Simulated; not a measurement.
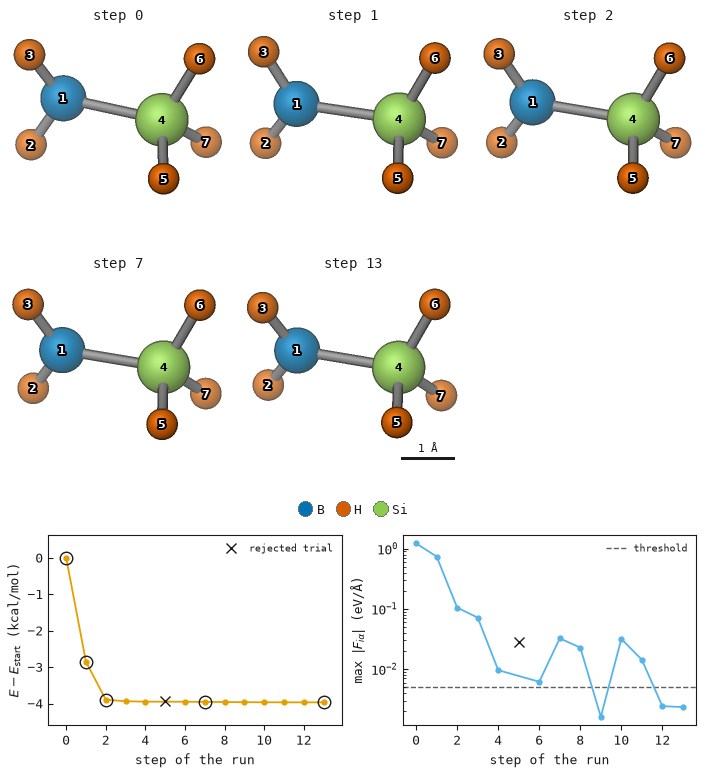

Frames of a relaxation of BSiH5, marked on the history of the run. Style: ball-and-stick. Shown at a tilt.

It is one of the separated products of a reaction.

Theory: RKS PBE0-D4/def2-TZVP. (force threshold 0.005 eV/Å; at most 200 steps)

What happens along the run?

Answer. Over 12 accepted moves (13 points after the start) the energy falls by 3.97 kcal/mol. The largest force component goes from 1.2 to 0.0023 eV/Å. The line search rejected the trial step at point 5 of the run, counted from 0. The forces were under the threshold at step 9 (counted from 0), but the run went on from there. The largest move after the best rigid fit is that of H2, 0.24 Å. By element the largest moves are H 0.24 Å, B 0.14 Å, Si 0.05 Å. Among the contacts that change: Si4–H7 1.502 → 1.488 Å, Si4–H5 1.491 → 1.496 Å. Among the angles between lasting bonds that change: B1–Si4–H5 112.1° → 105.1°, B1–Si4–H7 109.7° → 113.7°, H2–B1–Si4 117.7° → 121.2°. From step 0 to 1: B1 moves most (0.20 Å), energy −2.86 kcal/mol. From step 1 to 2: B1 moves most (0.05 Å), energy −1.04 kcal/mol. From step 2 to 7: H3 moves most (0.11 Å), energy −0.06 kcal/mol. From step 7 to 13: H atoms move most (0.09 Å), energy −0.01 kcal/mol.

```
step  E − E(0), kcal/mol  largest force component, eV/Å      note
   0                0.00                         1.2228          
   1               -2.86                         0.7403          
   2               -3.90                         0.1049          
   3               -3.94                         0.0719          
   4               -3.95                         0.0096          
   5               -3.94                         0.0282  rejected
   6               -3.95                         0.0062          
   7               -3.96                         0.0325          
   8               -3.96                         0.0228          
   9               -3.96                         0.0016          
  10               -3.97                         0.0318          
  11               -3.97                         0.0143          
  12               -3.97                         0.0024          
  13               -3.97                         0.0023
```

Time and hardware: the PBE0-D4/def2-TZVP relaxation behind this (7 atoms in its input) took 8 s (wall time) on 2 threads of Intel Xeon 6975P-C. Launch command: `dft run in.yaml --threads 2 --pin off --events-out ev --progress --plain --max-ram 4352MiB`. The host was shared with other jobs. The program was a development build.
